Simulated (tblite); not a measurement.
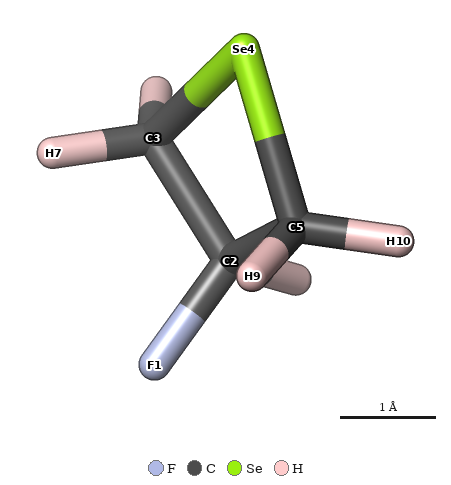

Fig. 1: The input geometry (stick view, seen at a tilt; atoms are numbered from 1 in the order of the input). Bond lengths as drawn: C–C 1.53 Å, C–F 1.35 Å, C–H 1.09 to 1.10 Å and C–Se 1.95 Å.

**C3H5FSe (charge +1): single-point calculation**

- system: C3H5FSe, charge +1, multiplicity 2
- method: GFN2-xTB, R-SCC (tblite 0.8.0)

The geometry comes from this level: GFN2-xTB.

**Log**
```
------------------------------------------------------------
  cycle        total energy    energy error   density error
------------------------------------------------------------
      1     -16.21189262754  -1.6339280E+01   2.0317350E-01
      2     -16.34212189782  -1.3022927E-01   1.2545834E-01
      3     -16.36363046805  -2.1508570E-02   6.1577052E-02
      4     -16.36195516923   1.6752988E-03   2.7811126E-02
      5     -16.36498957659  -3.0344074E-03   1.0241407E-02
      6     -16.36502556983  -3.5993232E-05   2.8582024E-03
      7     -16.36503253246  -6.9626366E-06   1.5517431E-03
      8     -16.36503887899  -6.3465262E-06   3.0387179E-04
      9     -16.36503904896  -1.6997665E-07   1.0935664E-04
     10     -16.36503907299  -2.4023237E-08   2.5733351E-05
     11     -16.36503907336  -3.7136871E-10   5.6703646E-06
------------------------------------------------------------

 total:                                   0.009 sec
Potential energy: -10269.217059 kcal/mol
Dipole: 14.1470 D
F1 -0.1911
C2 +0.1427
C3 -0.1065
Se4 +0.5465
C5 -0.1065
H6 +0.1136
H7 +0.1605
H8 +0.1401
H9 +0.1605
H10 +0.1401
```

This output came from the following input.

**Input file (run.py)**
```python
import json
import numpy as np
from ase.io.zmatrix import parse_zmatrix
from tblite.ase import TBLite
from ase.units import kcal, mol as mol_
from ase.units import Debye

system = parse_zmatrix("""
F
C 1 1.352576
C 2 1.53446 1 112.40092
Se 3 1.950056 2 93.4801 1 129.89392
C 2 1.534497 1 112.40788 3 109.66388
H 2 1.097035 1 106.72953 3 -125.18085
H 3 1.09358 2 111.1668 6 136.36097
H 3 1.091226 7 108.15443 2 130.08261
H 5 1.093786 2 111.2095 6 -136.3705
H 5 1.090951 9 108.22521 2 -130.16682
""")
start = system.get_positions()

system.calc = TBLite(method="GFN2-xTB", charge=1, multiplicity=2)
print(f"Potential energy: {system.get_potential_energy() / (kcal / mol_):.6f} kcal/mol")
print(f"Dipole: {np.linalg.norm(system.get_dipole_moment()) / Debye:.4f} D")
for a, q in zip(system, system.get_charges()):
    print(f"{a.symbol}{a.index + 1} {q:+.4f}")
json.dump(dict(energy=system.get_potential_energy(), forces=system.get_forces().tolist(), dipole=system.get_dipole_moment().tolist(), charges=system.get_charges().tolist(),
               symbols=system.get_chemical_symbols(), start=start.tolist(), final=system.positions.tolist()), open("results.json", "w"))
```

Command:
```bash
python run.py
```

**Key numbers**

| quantity | value |
| --- | --- |
| outcome | converged |
| total energy | −16.365039 hartree |
| largest force | 0.027 eV/Å |
| hardware | 1 thread of Intel Xeon @ 2.50GHz (Skylake/Cascade Lake), 64 GiB of memory available, shared host |
| wall time | 1.2 s |
| peak memory | 0.088 GiB |

**Notes**

The record of the run, not the program, notes: no spin polarisation.
